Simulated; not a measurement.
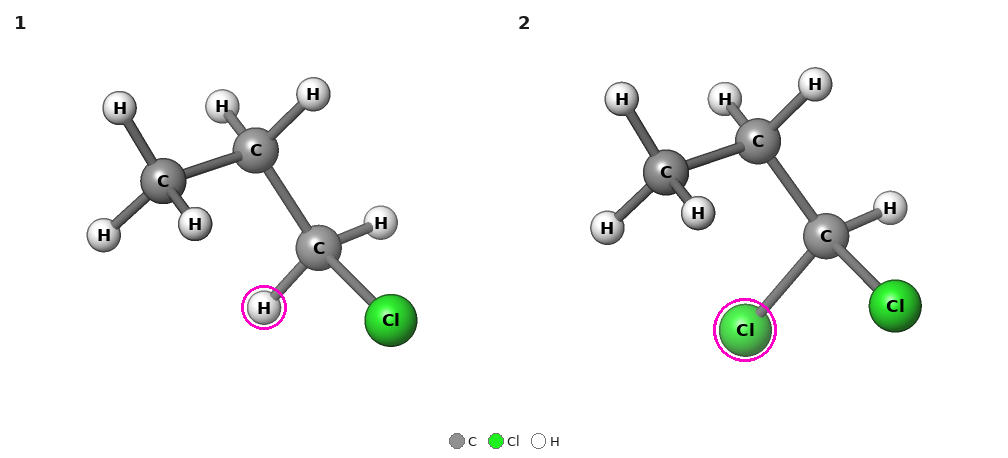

2 molecules with one skeleton, seen from the same side and at one scale; the atom that differs is circled. Each species is neutral and a spin singlet. Computed geometries: PBE0-D4/def2-TZVP optimisations, one conformation each. Properties computed with an electronic-structure code.

One atom differs, called X below: H in panel 1, Cl in panel 2. Their formulas are C3H7Cl (`CCCCl`), C3H6Cl2 (`CCC(Cl)Cl`).

### In which is the length of X–C larger (PBE0-D4/def2-TZVP)?

In panel 2 (X = Cl).

### In which is the angle Cl–C–X larger (PBE0-D4/def2-TZVP)?

In panel 2 (X = Cl).

Give the values. With PBE0-D4/def2-TZVP: length of X–C (Å), angle Cl–C–X (°). With ωB97M-V/def2-TZVPP: dipole moment (D), HOMO energy (Kohn–Sham orbital) (eV), HOMO–LUMO gap (eV).

```
                            quantity   1 (H)  2 (Cl)   2 − 1
                   length of X–C (Å)   1.091   1.779  +0.688
                    angle Cl–C–X (°)   106.2   110.3    +4.1
                   dipole moment (D)    2.02    2.02    0.00
HOMO energy (Kohn–Sham orbital) (eV)  −10.58  −10.86   −0.28
                  HOMO–LUMO gap (eV)   13.17   13.20   +0.03
```

Wall time of the runs with 11 atoms in the input: wB97M-V/def2-TZVPP single point (2 runs), 13 to 17 s each; PBE0-D4/def2-TZVP relaxation (2 runs), 20 to 25 s each. They ran on 2 to 4 threads of Arm Neoverse V1. The times give a sense of scale, and aren't a controlled comparison. The hosts were shared, so the times are rough. The program was a development build.
